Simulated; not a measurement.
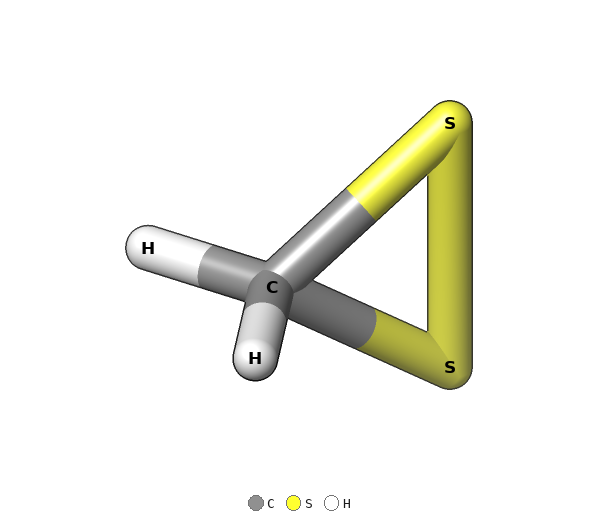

The structure as it stands in the input.

Input file:

```yaml
crystal:
  periodic: [false, false, false]
  atoms:
    - {symbol: C, position_ang: [-0.046965, 0.223582, -0.261013]}
    - {symbol: S, position_ang: [0.263424, -0.002757, 1.481573]}
    - {symbol: S, position_ang: [0.113366, -1.519636, 0.084917]}
    - {symbol: H, position_ang: [-1.045377, 0.559879, -0.518997]}
    - {symbol: H, position_ang: [0.765551, 0.665131, -0.827879]}
basis:
  gaussian: {orbitals: "6-31G*"}
hamiltonian: {xc: {name: BLYP}, dispersion: d3bj}
md: {timestep: 0.5 fs, n_steps: 30, ensemble: nvt_langevin, temperature: 1500, initial_velocities: maxwell_boltzmann, friction: 0.01, seed: 119}
```

Command:

```sh
dft run in.yaml --threads 2 --pin off --events-out ev --progress --plain --max-ram 4352MiB
```

Output (its end):

```
mean field -22737.65315964 eV, -835.5933414820 hartree, gradient 2.0e-5 eV, S^2 0.000000; 1 other end points of the search recorded, 0 dependent functions left out
the calculation of the forces begins
reference -22737.65341395 eV, -835.5933508276 hartree; 20, 20 occupied and 37, 37 virtual orbitals, 675 factors
md step    30: t =    15.00 fs  T =  1302.7 K  F+E_penalty+E_count = -22737.90982921 eV  E_kin = 0.841913 eV  (46 SCF iters, 3 dispersion substeps)
Total energy: -22737.91008352 eV, -835.6027832602 hartree
Atom 0 at    -0.251300     0.203976    -0.289449 Å, force     1.981124    -0.936702    -1.554435 eV/Å
Atom 1 at     0.187583     0.105180     1.434054 Å, force     0.102996    -0.073350     0.266039 eV/Å
Atom 2 at     0.267182    -1.649192     0.146935 Å, force    -0.366697     1.255280    -0.080219 eV/Å
Atom 3 at    -1.299064     0.247666    -0.569358 Å, force    -0.252376     0.210002    -0.033636 eV/Å
Atom 4 at     0.530464     0.624178    -1.052908 Å, force    -1.465047    -0.455230     1.402250 eV/Å
Dipole moment:    -0.118098     0.248421    -0.254217 e Å
```

Self-consistency was reached.

The calculation behind this (5 atoms in its input) needed 21 s of wall time on 2 threads of Arm Neoverse V1. The host was shared, and the program was a development build.
